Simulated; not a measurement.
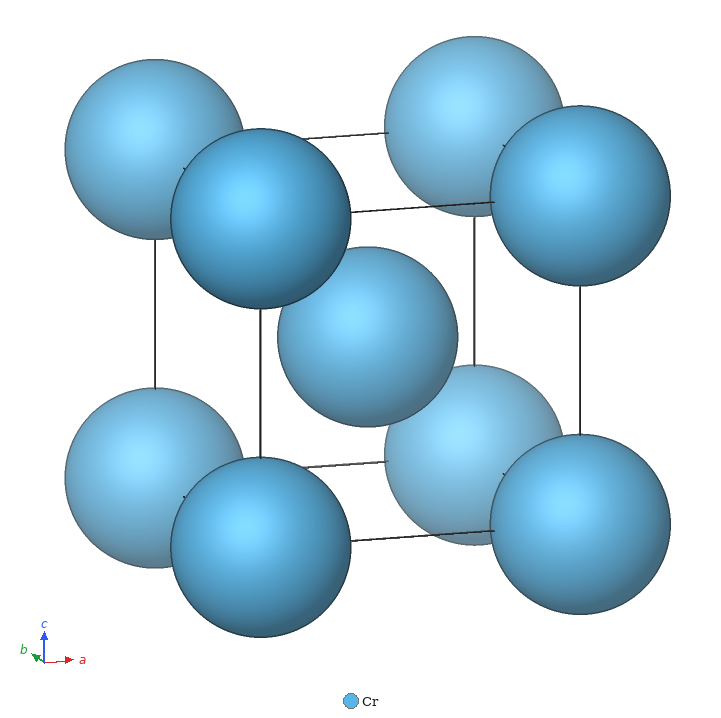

Structure drawing (spheres-only), viewed slightly off an axis. Atoms at the boundary of the conventional unit cell (the box) are drawn once for each face, edge or corner they touch.

Question: How many atoms are there in one cell?

Answer: 2 (chromium), counting shared atoms by their share.

Question: State the lattice type.

Answer: Body-centred cubic.

Question: What space-group symmetry does the structure have?

Answer: Im-3m (No. 229), with Cr on 2a.

Question: What is the name of this structure type?

Answer: Body-centred cubic (W type).

It goes back to the standard structure of this element. The cell was then strained or its atoms displaced on purpose. An electronic-structure calculation with the program was run on it.

Cost: a run of the PBE single point with spin-orbit coupling behind this took 27 s (wall time) on 4 threads (processor not recorded). The program was a development build.
